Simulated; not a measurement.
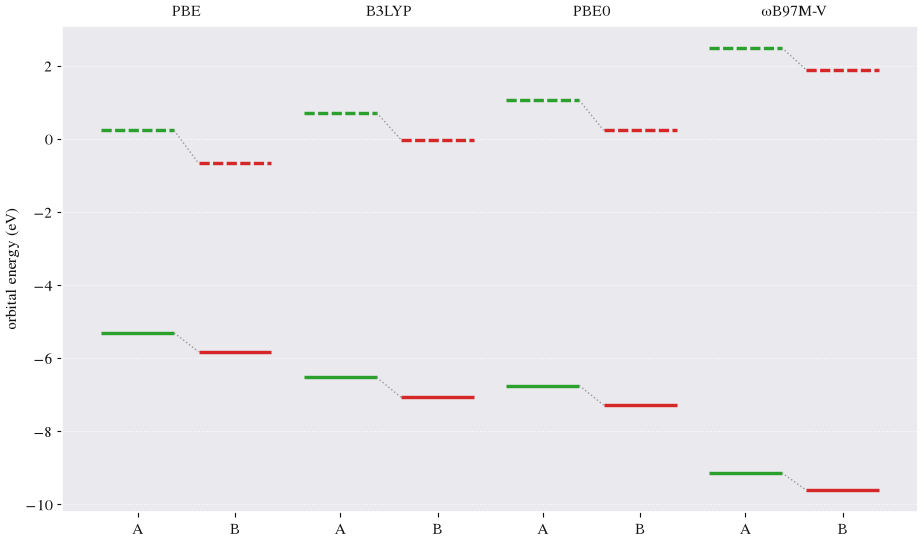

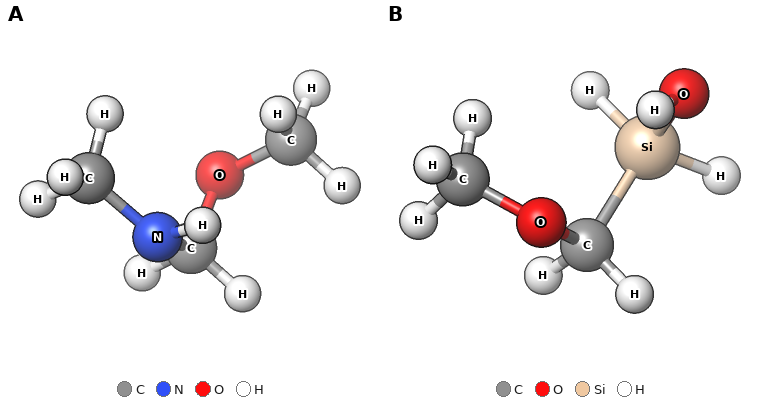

One change: A, C₃H₉NO (SMILES CNCOC), becomes B, C₂H₈O₂Si (SMILES COC[SiH2]O). CH₄N (bound through N) on C is replaced by SiH₃O (bound through Si). HOMO (solid) and LUMO (dashed) computed in def2-TZVPP at PBE0-D4/def2-TZVP geometries, both minima by their frequencies, gas phase. Empty levels above zero depend strongly on the basis.

**What does the change do to HOMO and LUMO?**

PBE: the HOMO falls by 0.51 eV, the LUMO falls by 0.90 eV, and the separation goes from 5.54 to 5.15 eV. B3LYP: the HOMO falls by 0.55 eV, the LUMO falls by 0.74 eV, and the separation goes from 7.24 to 7.05 eV. PBE0: the HOMO falls by 0.54 eV, the LUMO falls by 0.82 eV, and the separation goes from 7.80 to 7.52 eV. ωB97M-V: the HOMO falls by 0.47 eV, the LUMO falls by 0.61 eV, and the separation goes from 11.63 to 11.50 eV.

**Do the functionals agree on the effect?**

They agree on the direction for both levels; the HOMO shift lies between −0.55 and −0.47 eV and the LUMO shift between −0.90 and −0.61 eV, while the separations themselves differ by up to 6.3 eV between functionals.

Note: one conformer of each flexible molecule.
